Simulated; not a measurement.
Input file:

```
crystal:
  lattice:
    - [7.2540313335, 0.0, -0.6823853865]
    - [0.0, 4.1978530045, 0.0]
    - [-0.7378076804, 0.0, 7.062585493]
  atoms:
    - { symbol: Mg, position: [0.4891073156, 0.5, 0.1216254406] }
    - { symbol: Mg, position: [-0.0219065904, 0.5, 0.8771093365] }
    - { symbol: Mg, position: [0.020113174, 0.0, 0.3737967211] }
    - { symbol: Sn, position: [0.4543941442, 0.0, 0.5743895656] }
    - { symbol: Se, position: [0.1026066736, 0.0, 0.744785249] }
    - { symbol: Se, position: [0.1615165115, 0.5, 0.233153847] }
    - { symbol: Se, position: [0.6146587978, 0.5, 0.802347547] }
    - { symbol: Se, position: [0.6631089736, 0.0, 0.2727932931] }
kpoints:
  mp_grid: { grid: [4, 6, 4] }
hamiltonian:
  xc: r2scan
  dispersion: rvv10
scf:
  occupations: { method: fermi_dirac, width: 0.03 }
relax:
  f_tol: 0.01
  cell: {}
  max_steps: 120
output:
  write_density: true
  write_potential: true
  elf: true
  volumetric_format: npy
```

Command:

```sh
dft run input.yaml --threads 4 --pin off --max-ram 4608MiB --backend cpu --events-out ev --progress --plain --runs-dir out
```

Below, planes, directions and counts refer to the conventional cell (a = 7.20 Å, b = 4.19 Å, c = 7.27 Å, α = 90.00°, β = 99.79°, γ = 90.00°).

The fields are those of the run's last geometry, not of the input's.

Space group Pm; a cell that goes back to a database of computed crystals (as listed there, or changed since), not necessarily the ambient phase; started from the Al3GaN4-6 prototype, which need not be the ambient phase.

The calculation used DFT, r2SCAN+rVV10, plane waves, PAW.

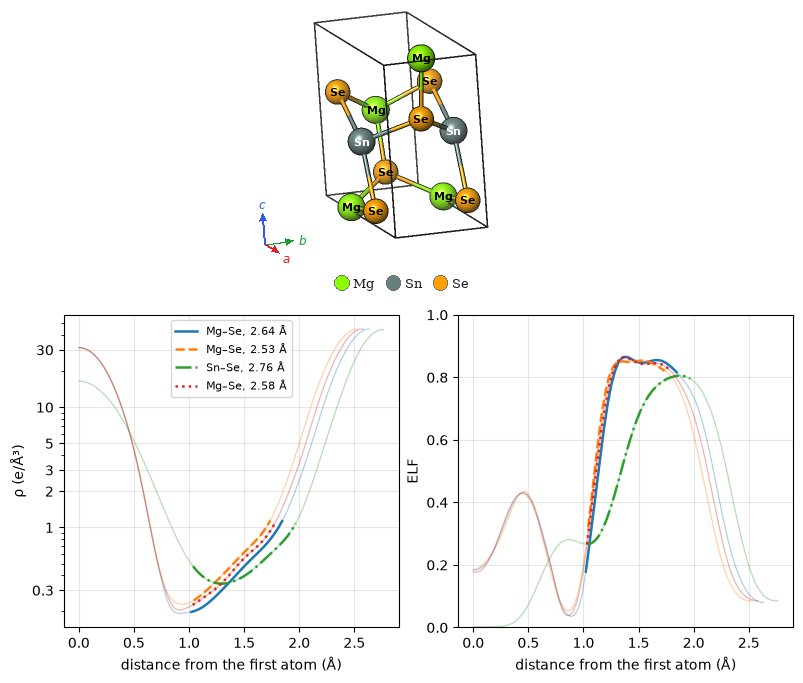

Mg3SnSe4. Valence pseudo-density and electron localisation function along straight lines between neighbouring atoms. Thin, pale parts lie inside the atomic spheres. The structure is drawn too.

Core electrons are frozen (PAW), and the valence fields are smoothed inside the atomic spheres.

Compare the contacts.

Mg–Se (2.64 Å): the density is about 0.31 e/Å³ at the midpoint; the ELF peaks at about 0.85 in the valence shell of Se, 1.3 Å from its nucleus, and falls to about 0.05 next to Mg: a closed-shell, largely ionic contact.
Mg–Se (2.53 Å): ρ at the midpoint is about 0.37 e/Å³; the ELF is about 0.85 at the midpoint; a closed-shell, largely ionic contact.
Sn–Se (2.76 Å): the density is about 0.35 e/Å³ at the midpoint; the ELF is about 0.55 at the midpoint.
Mg–Se (2.58 Å): the density is about 0.34 e/Å³ at the midpoint; the ELF peaks at about 0.85 in the valence shell of Se, 1.2 Å from its nucleus, and falls to about 0.05 next to Mg; an ionic contact with no shared pair.

Timing: the r2SCAN+rVV10 relaxation behind this (8 atoms in its input) took 6 min of wall time on 4 threads of Arm Neoverse V1, with a peak memory of 1.4 GiB. The host was shared, so the time is rough. The program was a development build.
